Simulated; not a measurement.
```xyz
6
charge 0, multiplicity 2
C    -0.6623   -0.1458   -0.6644
Si    0.6010    0.0946    0.6103
O     1.2018   -1.0184    1.4575
H    -1.0659    0.6766   -1.2482
H    -1.0627   -1.1287   -0.8903
H     0.9882    1.5217    0.7352
```

Describe the molecule in this file.

It has 6 atoms: 1 carbon, 3 hydrogen, 1 oxygen and 1 silicon (CH3OSi). Its SMILES string is `[CH2][SiH]=O`. It has no ring. Among its groups: Si–H bond. This geometry has Cs symmetry. It is an open-shell species. All atoms lie on one plane. Coordination: 1 C trigonal planar; 1 Si trigonal planar.

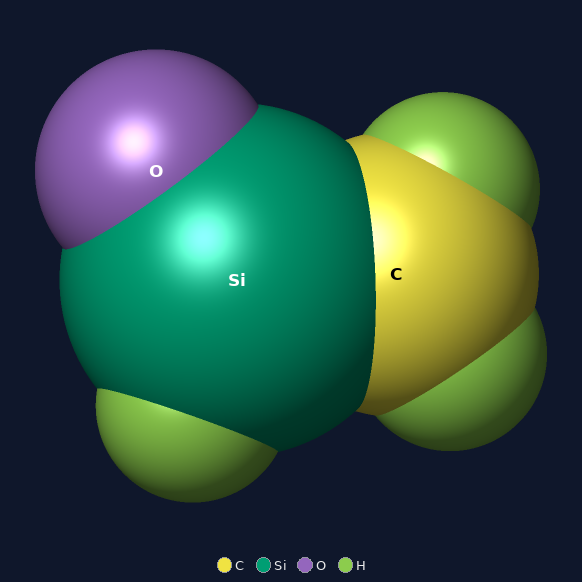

Simulated data, not a measurement (program: the program).

Cost: the CCSD(T)/def2-TZVPP run behind this (6 atoms in its input) took 20 s on 2 threads of Intel Xeon 6975P-C. The host was shared with other jobs. The program was a development build.
